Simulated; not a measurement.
## Electronic structure of C6H11CuN2 in real space

Input file:

```
crystal:
  periodic: [false, false, false]
  atoms:
    - {symbol: Cu, position_ang: [-0.820044, -1.410243, -0.069251]}
    - {symbol: N, position_ang: [0.950659, -0.529870, -0.154040]}
    - {symbol: C, position_ang: [2.368262, -0.688753, -0.293064]}
    - {symbol: C, position_ang: [0.370367, 0.655712, 0.031531]}
    - {symbol: C, position_ang: [1.146654, 1.941734, 0.093190]}
    - {symbol: N, position_ang: [-0.952712, 0.555074, 0.144315]}
    - {symbol: C, position_ang: [-1.829351, 1.673531, 0.339344]}
    - {symbol: H, position_ang: [2.795473, -0.103373, -1.133985]}
    - {symbol: H, position_ang: [2.602201, -1.745788, -0.489893]}
    - {symbol: H, position_ang: [2.935425, -0.399785, 0.617328]}
    - {symbol: H, position_ang: [1.650956, 2.128325, -0.870161]}
    - {symbol: H, position_ang: [1.937555, 1.875328, 0.858208]}
    - {symbol: H, position_ang: [0.506303, 2.803450, 0.322833]}
    - {symbol: H, position_ang: [-2.868166, 1.314276, 0.392121]}
    - {symbol: H, position_ang: [-1.790502, 2.414025, -0.486270]}
    - {symbol: H, position_ang: [-1.636644, 2.226784, 1.282018]}
    - {symbol: C, position_ang: [-2.273728, -2.674890, -0.052760]}
    - {symbol: C, position_ang: [-1.187081, -3.295856, -0.222125]}
    - {symbol: H, position_ang: [-3.348082, -2.572475, 0.062818]}
    - {symbol: H, position_ang: [-0.557564, -4.167206, -0.372166]}
basis:
  gaussian: {orbitals: def2-TZVP, initial_orbitals: start.molden}
hamiltonian: {xc: pbe0, dispersion: d4}
scf: {omitted_lower_state_checks: [starts]}
output: {orbitals: {seedname: orbitals}}
```

Run with:

```sh
dft run in.yaml --threads 4 --pin off --events-out ev --progress --plain --max-ram 4787MiB
```

Geometry: r2SCAN-D4/def2-SVP.

All numbers below come from an electronic-structure code, RKS PBE0-D4/def2-TZVP.

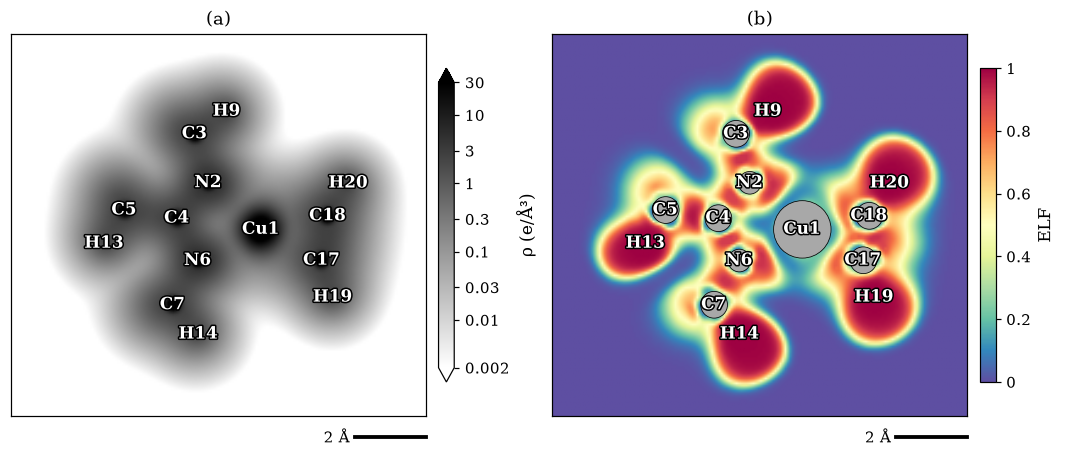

Figure 1. (a) electron density; (b) electron localisation function on the plane of atoms N2, Cu1 and N6. Grey discs cover the atomic cores in the ELF map.

Q: Read the bonding off the picture.

A: The plane passes through Cu, N, C and H nuclei.
C–C (1.26 Å): ρ is about 2.6 e/Å³ halfway; the ELF peaks at about 0.85 between the atoms; a multiple bond.
C–N (1.33 Å): ρ at the midpoint is about 2.5 e/Å³; the ELF peaks at about 0.90 between the atoms (a covalent bond).
C–Cu (1.93 Å): ρ at the midpoint is about 0.74 e/Å³; the ELF peaks at about 0.75 in the valence shell of C, 0.7 Å from its nucleus, and is about 0.25 at the midpoint.
Cu–N (1.98 Å): ρ at the midpoint is about 0.62 e/Å³; the ELF peaks at about 0.90 in the valence shell of N, 0.6 Å from its nucleus, and is about 0.20 at the midpoint.
C–H (1.09 Å): ρ at the midpoint is about 2 e/Å³; the ELF climbs to about 1 towards the hydrogen, as it does in any bond to H; a covalent bond by its length.

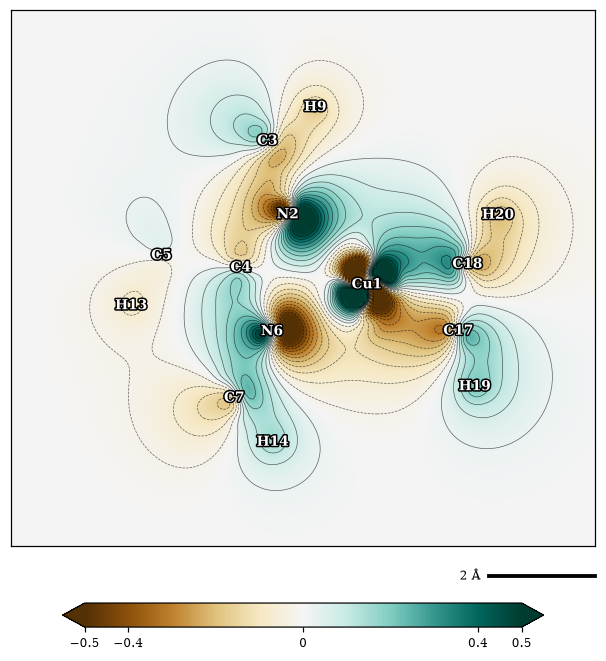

Figure 2. The HOMO−1 on the plane of atoms Cu1, C18 and C17 (values in Å⁻³ᐟ²; the overall sign is arbitrary).

Q: What is the character of this orbital?

A: Its weight (Hirshfeld) is mainly on Cu1 (about 30 %), N6 (about 15 %), N2 (about 15 %), C18 (about 10 %) and C17 (about 10 %). Its energy is −6.81 eV.

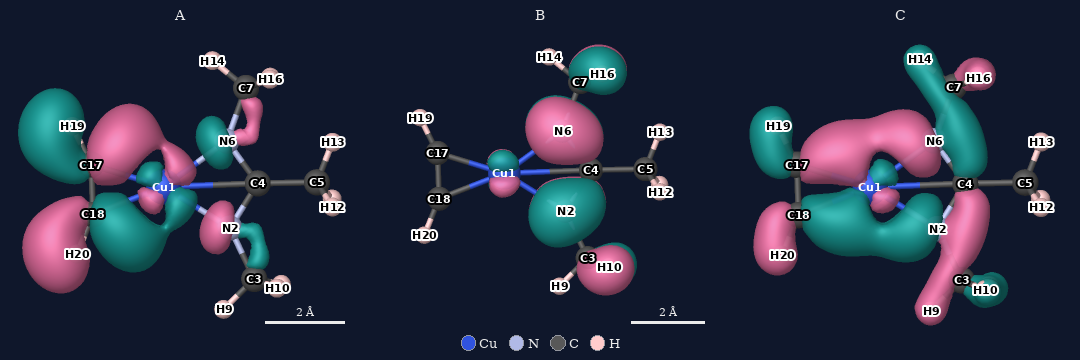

Figure 3. Three frontier orbitals at ±0.08 Å⁻³ᐟ² (teal and pink are the two phases), in no order.

Q: Order the three orbitals by energy and name them.

A: C is the HOMO−1 (−6.81 eV). Its weight (Hirshfeld) is mainly on Cu1 (about 30 %), N6 (about 15 %), N2 (about 15 %), C18 (about 10 %) and C17 (about 10 %). B is the HOMO (−5.23 eV). It lies mainly on N2 (about 30 %), N6 (about 30 %), C4 (about 5 %) and Cu1 (about 5 %). A is the LUMO (−0.60 eV). By Hirshfeld shares it lies mainly on Cu1 (about 25 %), C18 (about 25 %), C17 (about 25 %), H20 (about 10 %) and H19 (about 10 %).

Q: What is the HOMO–LUMO gap?

A: 4.63 eV between the orbital energies.

The PBE0-D4/def2-TZVP single point behind this (20 atoms in its input) took 14 s of wall time on 4 threads of Arm Neoverse V1. The host was shared, so the time is rough. The program was a development build.
